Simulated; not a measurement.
```json
{"atom": "C", "x (Å)": "-0.7635", "y (Å)": "0.8437", "z (Å)": "-0.6055"}
{"atom": "C", "x (Å)": "0.4980", "y (Å)": "0.0467", "z (Å)": "-0.4006"}
{"atom": "C", "x (Å)": "0.5251", "y (Å)": "-0.8662", "z (Å)": "0.7971"}
{"atom": "O", "x (Å)": "1.4350", "y (Å)": "0.1348", "z (Å)": "-1.1541"}
{"atom": "H", "x (Å)": "-1.6373", "y (Å)": "0.1865", "z (Å)": "-0.6113"}
{"atom": "H", "x (Å)": "-0.8985", "y (Å)": "1.5408", "z (Å)": "0.2270"}
{"atom": "H", "x (Å)": "-0.7078", "y (Å)": "1.3994", "z (Å)": "-1.5396"}
{"atom": "H", "x (Å)": "-0.2339", "y (Å)": "-1.6461", "z (Å)": "0.6836"}
{"atom": "H", "x (Å)": "1.5067", "y (Å)": "-1.3256", "z (Å)": "0.8958"}
{"atom": "H", "x (Å)": "0.2761", "y (Å)": "-0.3140", "z (Å)": "1.7074"}
```

Geometry: PBE0-D4/def2-TZVP.

Theory: RKS PBE0-D4/def2-TZVPP.

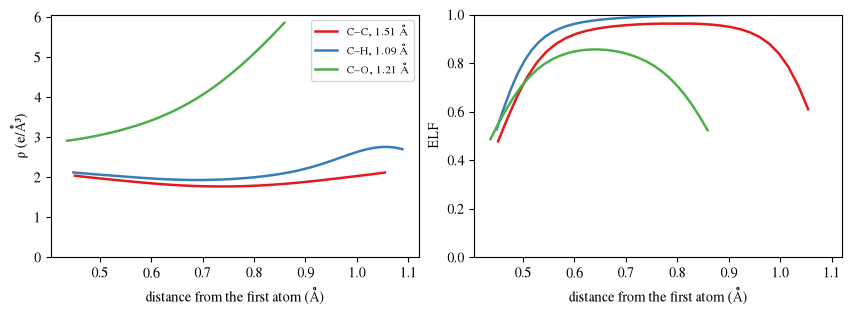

C3H6O (SMILES CC(C)=O). Electron density and ELF along straight lines between neighbouring atoms. The curves leave out the atomic cores.

### Compare the contacts.

C–C (1.51 Å): ρ is about 1.8 e/Å³ halfway; the ELF peaks at about 0.95 between the atoms: a shared electron pair.
C–H (1.09 Å): ρ at the midpoint is about 2 e/Å³; the ELF climbs to about 1 towards the hydrogen, as it does in any bond to H: an ordinary covalent bond to hydrogen.
C–O (1.21 Å): the density is about 3.4 e/Å³ at the midpoint; the ELF peaks at about 0.85 between the atoms (a multiple bond).

Run time: a run of the PBE0-D4/def2-TZVPP single point behind this (10 atoms in its input) took 3.1 s of wall time on 2 threads (processor not recorded). The program was a development build.
